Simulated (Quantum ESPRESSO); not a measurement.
# Electron bands of AlN

A single layer of AlN with a hexagonal cell, flat; a = 3.127 Å in the plane. The bands below were taken from a PBE calculation by Quantum ESPRESSO (a plane-wave cutoff of 980 eV). Dots are the computed points. Zero is the top of the valence band.

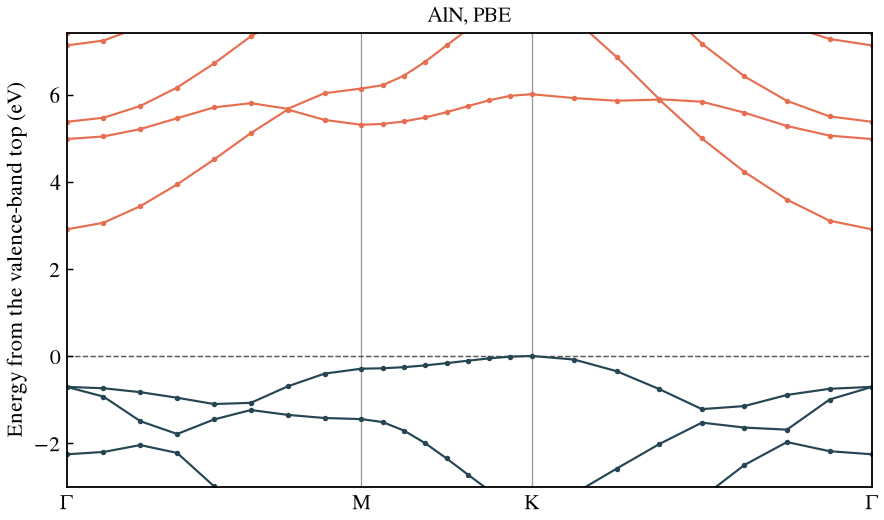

Along this path the valence-band top lies at K and the conduction-band bottom at Γ. The gap between them is 2.91 eV and indirect; the smallest vertical gap is 3.62 eV, at Γ. PBE as a rule gives too small a gap, so the measured one is probably larger.

Wall times in the study that this comes from, which may hold more runs than are used here (Quantum ESPRESSO's pw.x, PBE, AlN, 2 atoms, cutoff 72 Ry), all on 4 MPI ranks of Arm Neoverse V1, shared host:

| run | k-mesh | wall time |
| --- | --- | --- |
| SCF | 12×12×1 | 7.7 s |
| bands at fixed density | – | 4.5 s |

Each time is that of one step. Some steps read the files of earlier runs, which need not all be listed here.

[This study's Quantum ESPRESSO runs used version 7.5.]
